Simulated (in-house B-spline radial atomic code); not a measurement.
## RPA and GW calculation, with input and output: Hs²⁺

Hs²⁺, configuration [Rn] 5f14 6d5 7s1. Computed at this level: RPA, second-order and SOSEX correlation energies and G0W0 (contour deformation) on a scalar-relativistic (spin-free one-electron X2C) mean field, all electrons, B-spline basis (in-house B-spline radial atomic code).

**Input**
```
Z = 108
electrons = 106.0
configuration = [Rn] 5f14 6d5 7s1
hamiltonian = x2c
method = pbesol
lmax = 9
rms_radius = 5.966643181944908
spin_polarised = True
box_radius = 17.55
intervals = 68
```

Hardware: 1 CPU thread, shared host.

Launched within a batch (the task file carries these settings):
```bash
python <driver script> task.json out
```

The program writes its results to a structured record and prints no log; tables and figures of this report are taken from that record.

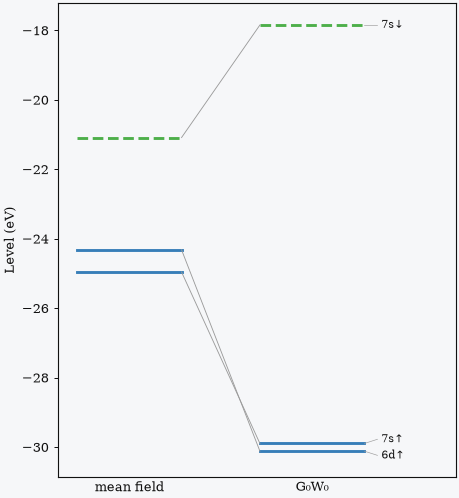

Figure 1. Mean-field and G₀W₀ levels (solid occupied, dashed empty) for Hs²⁺ ([Rn] 5f¹⁴ 6d⁵ 7s). All-electron spherical atom, scalar X2C, PBEsol start, no spin-orbit coupling, Breit or QED terms; computed with a B-spline radial code. The quasi-particle equation is solved at full frequency; levels of low quasi-particle weight Z are left out. Σ columns are in eV, and Σc holds an estimate for the angular momenta beyond the basis. G₀W₀ moves the highest occupied level, 6d↑, from −24.32 to −30.12 eV (renormalisation factor Z = 0.91). The empty level 7s↓ goes from −21.08 to −17.84 eV.

| Level | Mean field (eV) | Σx − vxc (eV) | Σc (eV) | Z | G₀W₀ (eV) |
| --- | --- | --- | --- | --- | --- |
| 7s↓ | −21.08 | 6.37 | −3.13 | 0.94 | −17.84 |
| 7s↑ | −24.96 | −3.65 | −1.29 | 0.94 | −29.89 |
| 6d↑ | −24.32 | −5.65 | −0.15 | 0.91 | −30.12 |

**Key numbers**

- outcome: converged
- mean-field total energy: −42603.74909 hartree
- total energy with exact exchange alone: −42600.27490 hartree
- exact exchange energy: −652.05346 hartree
- RPA correlation, extrapolated in the angular momentum of the empty orbitals: −10.30754 hartree
- RPA correlation, as summed: −9.96545 hartree
- direct second-order term: −11.75354 hartree
- second-order exchange term: 2.84357 hartree
- SOSEX term: 2.68216 hartree
- wall time: 14 s

**Remarks**

Limits: spin-orbit coupling, Breit and QED terms are absent.
